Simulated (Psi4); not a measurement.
Interaction calculation, with input and output: BH4SCl (part 1 of 2)

System: BH4SCl, SMILES SBCl.[H][H].
Method: SAPT2/jun-cc-pV(D+d)Z, RHF (Psi4 1.11).

The geometry comes from this level: GFN2-xTB.

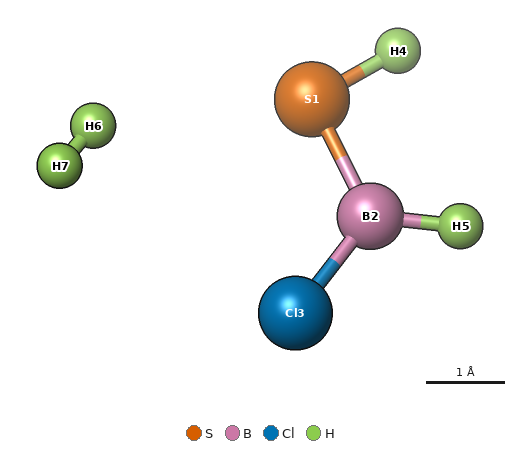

The input geometry (ball-and-stick view, seen at a tilt; atoms are numbered from 1 in the order of the input).

The input (calc.dat)
```
memory 1.6 GB

molecule geom {
  0 1
  S     -0.354150     0.982750    -0.441820
  B      1.182790     0.368560     0.222650
  Cl     1.342230    -1.279140     0.614660
  H      0.003640     2.255170    -0.578730
  H      2.080980     1.099830     0.388570
  --
  0 1
  H     -2.142360    -1.351440    -0.244810
  H     -2.113120    -2.075720     0.039470
  symmetry c1
  no_reorient
  no_com
}

set {
  basis jun-cc-pV(D+d)Z
  scf_type df
  freeze_core true
}

energy('sapt2')
```

Hardware: 1 thread of AMD EPYC (Zen 3), 24 GiB of memory available, shared host.

Launch command:
```bash
psi4 -i calc.dat -o calc.out -n 1
```

The program's output
```
Psi4 1.11 release

   => Loading Basis Set <=

    Name: JUN-CC-PV(D+D)Z
    Role: ORBITAL
    Keyword: BASIS

   => Loading Basis Set <=

    Name: JUN-CC-PV(D+D)Z
    Role: ORBITAL
    Keyword: BASIS

  //>>>>>>>>>>>>>>>>>>>>>>>>>>>>>>>>>>>//
  //              Dimer HF             //
  //<<<<<<<<<<<<<<<<<<<<<<<<<<<<<<<<<<<//

   => Loading Basis Set <=

    Name: JUN-CC-PV(D+D)Z
    Role: ORBITAL
    Keyword: BASIS

         ---------------------------------------------------------
                                   SCF
                              RHF Reference
                        1 Threads,   1525 MiB Core
         ---------------------------------------------------------

  ==> Geometry <==

    Molecular point group: c1
    Full point group: C1

    Geometry (in Angstrom), charge = 0, multiplicity = 1:

       Center              X                  Y                   Z               Mass
    ------------   -----------------  -----------------  -----------------  -----------------
         S           -0.354150000000     0.982750000000    -0.441820000000    31.972071174400
         B            1.182790000000     0.368560000000     0.222650000000    11.009305360000
         CL           1.342230000000    -1.279140000000     0.614660000000    34.968852682000
         H            0.003640000000     2.255170000000    -0.578730000000     1.007825032230
         H            2.080980000000     1.099830000000     0.388570000000     1.007825032230
         H           -2.142360000000    -1.351440000000    -0.244810000000     1.007825032230
         H           -2.113120000000    -2.075720000000     0.039470000000     1.007825032230

  Running in c1 symmetry.

  Rotational constants: A =      0.39575  B =      0.09559  C =      0.07726 [cm^-1]
  Rotational constants: A =  11864.26283  B =   2865.79154  C =   2316.20517 [MHz]
  Nuclear repulsion =  129.705554257880323

  Charge       = 0
  Multiplicity = 1
  Electrons    = 42
  Nalpha       = 21
  Nbeta        = 21

  ==> Algorithm <==

  SCF Algorithm Type is DF.
  DIIS enabled.
  MOM disabled.
  Fractional occupation disabled.
  Guess Type is SAD.
  Energy threshold   = 1.00e-08
  Density threshold  = 1.00e-08
  Integral threshold = 1.00e-12

  ==> Primary Basis <==

  Basis Set: JUN-CC-PV(D+D)Z
    Blend: JUN-CC-PV(D+D)Z
    Number of shells: 42
    Number of basis functions: 92
    Number of Cartesian functions: 97
    Spherical Harmonics?: true
    Max angular momentum: 2

   => Loading Basis Set <=

    Name: (JUN-CC-PV(D+D)Z AUX)
    Role: JKFIT
    Keyword: DF_BASIS_SCF

  ==> Integral Setup <==

  DFHelper Memory: AOs need 0.028 GiB; user supplied 1.118 GiB.
  SCF_SUBTYPE=INCORE selected. In-core MEM_DF algorithm will be used.
  Using in-core AOs.

  ==> MemDFJK: Density-Fitted J/K Matrices <==

    J tasked:                   Yes
    K tasked:                   Yes
    wK tasked:                   No
    Memory [MiB]:              1144
    Algorithm:                 Core
    Schwarz Cutoff:           1E-12
    Mask sparsity (%):       1.3705
    Fitting Condition:        1E-10

   => Auxiliary Basis Set <=

  Basis Set: (JUN-CC-PV(D+D)Z AUX)
    Blend: JUN-CC-PVDZ-JKFIT
    Number of shells: 141
    Number of basis functions: 413
    Number of Cartesian functions: 471
    Spherical Harmonics?: true
    Max angular momentum: 3

  Minimum eigenvalue in the overlap matrix is 4.4798338111E-03.
  Reciprocal condition number of the overlap matrix is 7.2984717816E-04.
    Using symmetric orthogonalization.

  ==> Pre-Iterations <==

  SCF Guess: Superposition of Atomic Densities via on-the-fly atomic UHF (no occupation information).

   -------------------------
    Irrep   Nso     Nmo
   -------------------------
     A         92      92
   -------------------------
    Total      92      92
   -------------------------

  ==> Iterations <==

                           Total Energy        Delta E     RMS |[F,P]|

   @DF-RHF iter SAD:  -883.48024410718040   -8.83480e+02   0.00000e+00
   @DF-RHF iter   1:  -884.04827027729414   -5.68026e-01   2.18199e-03 DIIS/ADIIS
   @DF-RHF iter   2:  -884.08214217615819   -3.38719e-02   7.36575e-04 DIIS/ADIIS
   @DF-RHF iter   3:  -884.08575323253160   -3.61106e-03   2.44531e-04 DIIS/ADIIS
   @DF-RHF iter   4:  -884.08650419747516   -7.50965e-04   6.99090e-05 DIIS
   @DF-RHF iter   5:  -884.08656931425389   -6.51168e-05   2.21193e-05 DIIS
   @DF-RHF iter   6:  -884.08657575008078   -6.43583e-06   7.58052e-06 DIIS
   @DF-RHF iter   7:  -884.08657652648174   -7.76401e-07   2.27560e-06 DIIS
   @DF-RHF iter   8:  -884.08657661201403   -8.55323e-08   7.12675e-07 DIIS
   @DF-RHF iter   9:  -884.08657662127041   -9.25638e-09   1.41333e-07 DIIS
   @DF-RHF iter  10:  -884.08657662164615   -3.75735e-10   4.25668e-08 DIIS
   @DF-RHF iter  11:  -884.08657662167559   -2.94449e-11   1.10383e-08 DIIS
   @DF-RHF iter  12:  -884.08657662167582   -2.27374e-13   2.82067e-09 DIIS
  Energy and wave function converged.

  ==> Post-Iterations <==

    Orbital Energies [Eh]
    ---------------------

    Doubly Occupied:

       1A   -104.839760     2A    -91.970453     3A    -10.570098
       4A     -8.976191     5A     -8.037376     6A     -8.034908
       7A     -8.034395     8A     -7.687091     9A     -6.658081
      10A     -6.656633    11A     -6.655335    12A     -1.135715
      13A     -1.001598    14A     -0.695662    15A     -0.616014
      16A     -0.573183    17A     -0.552359    18A     -0.504849
      19A     -0.497503    20A     -0.437033    21A     -0.403066

    Virtual:

      22A      0.049089    23A      0.053269    24A      0.056678
      25A      0.065350    26A      0.091378    27A      0.113776
      28A      0.133773    29A      0.147646    30A      0.158133
      31A      0.169129    32A      0.182331    33A      0.190111
      34A      0.220502    35A      0.254847    36A      0.273970
      37A      0.297957    38A      0.307688    39A      0.337325
      40A      0.458933    41A      0.471796    42A      0.524656
      43A      0.600671    44A      0.642016    45A      0.648676
      46A      0.673862    47A      0.683938    48A      0.720926
      49A      0.754122    50A      0.778450    51A      0.839233
      52A      0.842558    53A      0.874217    54A      0.890985
      55A      0.907274    56A      0.929938    57A      0.941349
      58A      0.980657    59A      0.992161    60A      1.004220
      61A      1.101762    62A      1.148780    63A      1.162566
      64A      1.199079    65A      1.244149    66A      1.303965
      67A      1.329478    68A      1.365593    69A      1.401529
      70A      1.505378    71A      1.622491    72A      1.678575
      73A      1.693571    74A      1.816660    75A      1.901796
      76A      1.945853    77A      2.026432    78A      2.050794
      79A      2.172106    80A      2.386228    81A      2.612231
      82A      3.407946    83A      4.955629    84A      4.991254
      85A      5.037961    86A      5.081058    87A      5.172369
      88A      5.774223    89A      5.778539    90A      5.854752
      91A      5.916863    92A      6.003422

    Final Occupation by Irrep:
              A
    DOCC [    21 ]
    NA   [    21 ]
    NB   [    21 ]

  @DF-RHF Final Energy:  -884.08657662167582

   => Energetics <=

    Nuclear Repulsion Energy =            129.7055542578803227
    One-Electron Energy =               -1478.5096545892415634
    Two-Electron Energy =                 464.7175237096855085
    Total Energy =                       -884.0865766216757038

Computation Completed

Properties will be evaluated at   0.000000,   0.000000,   0.000000 [a0]

Properties computed using the SCF density matrix

 Multipole Moments:

 ------------------------------------------------------------------------------------
     Multipole            Electronic (a.u.)      Nuclear  (a.u.)        Total (a.u.)
 ------------------------------------------------------------------------------------

 L = 1.  Multiply by 2.5417464519 to convert [e a0] to [Debye]
 Dipole X            :        -39.2888456           39.4850715            0.1962259
 Dipole Y            :          8.6663806           -8.0327344            0.6336462
 Dipole Z            :         -7.8036466            7.7438142           -0.0598324
 Magnitude           :                                                    0.6660270

 ------------------------------------------------------------------------------------

	total time  =          2 seconds =       0.03 minutes

  //>>>>>>>>>>>>>>>>>>>>>>>>>>>>>>>>>>>//
  //            Monomer A HF           //
  //<<<<<<<<<<<<<<<<<<<<<<<<<<<<<<<<<<<//

  ==> Geometry <==

    Molecular point group: c1
    Full point group: C1

    Geometry (in Angstrom), charge = 0, multiplicity = 1:

       Center              X                  Y                   Z               Mass
    ------------   -----------------  -----------------  -----------------  -----------------
         S           -0.354150000000     0.982750000000    -0.441820000000    31.972071174400
         B            1.182790000000     0.368560000000     0.222650000000    11.009305360000
         CL           1.342230000000    -1.279140000000     0.614660000000    34.968852682000
         H            0.003640000000     2.255170000000    -0.578730000000     1.007825032230
         H            2.080980000000     1.099830000000     0.388570000000     1.007825032230
      Gh(H)          -2.142360000000    -1.351440000000    -0.244810000000     1.007825032230
      Gh(H)          -2.113120000000    -2.075720000000     0.039470000000     1.007825032230

  Running in c1 symmetry.

  Rotational constants: A =      0.39575  B =      0.09559  C =      0.07726 [cm^-1]
  Rotational constants: A =  11864.26283  B =   2865.79154  C =   2316.20517 [MHz]
  Nuclear repulsion =  116.977010034640827

  Charge       = 0
  Multiplicity = 1
  Electrons    = 40
  Nalpha       = 20
  Nbeta        = 20

  ==> Iterations <==

                           Total Energy        Delta E     RMS |[F,P]|

   @DF-RHF iter SAD:  -882.60758703518502   -8.82608e+02   0.00000e+00
   @DF-RHF iter   1:  -882.92475846451384   -3.17171e-01   2.11290e-03 DIIS/ADIIS
   @DF-RHF iter   2:  -882.95573768348322   -3.09792e-02   7.26888e-04 DIIS/ADIIS
   @DF-RHF iter   3:  -882.95921921779450   -3.48153e-03   2.40357e-04 DIIS/ADIIS
   @DF-RHF iter   4:  -882.95998019632839   -7.60979e-04   6.84090e-05 DIIS
   @DF-RHF iter   5:  -882.96004220695045   -6.20106e-05   2.13285e-05 DIIS
   @DF-RHF iter   6:  -882.96004813851425   -5.93156e-06   7.52831e-06 DIIS
   @DF-RHF iter   7:  -882.96004891403106   -7.75517e-07   2.24192e-06 DIIS
   @DF-RHF iter   8:  -882.96004899772993   -8.36989e-08   6.94568e-07 DIIS
   @DF-RHF iter   9:  -882.96004900651917   -8.78924e-09   1.38518e-07 DIIS
   @DF-RHF iter  10:  -882.96004900688331   -3.64139e-10   4.15274e-08 DIIS
   @DF-RHF iter  11:  -882.96004900690991   -2.66027e-11   1.06347e-08 DIIS
   @DF-RHF iter  12:  -882.96004900691059   -6.82121e-13   2.73535e-09 DIIS
  Energy and wave function converged.

  ==> Post-Iterations <==

    Final Occupation by Irrep:
              A
    DOCC [    20 ]
    NA   [    20 ]
    NB   [    20 ]
```

Run time: the Psi4 run behind this (7 atoms in its input) took 7.5 s on one thread of AMD EPYC 7B13 (Zen 3). The machine was shared with other jobs, which can slow a run.
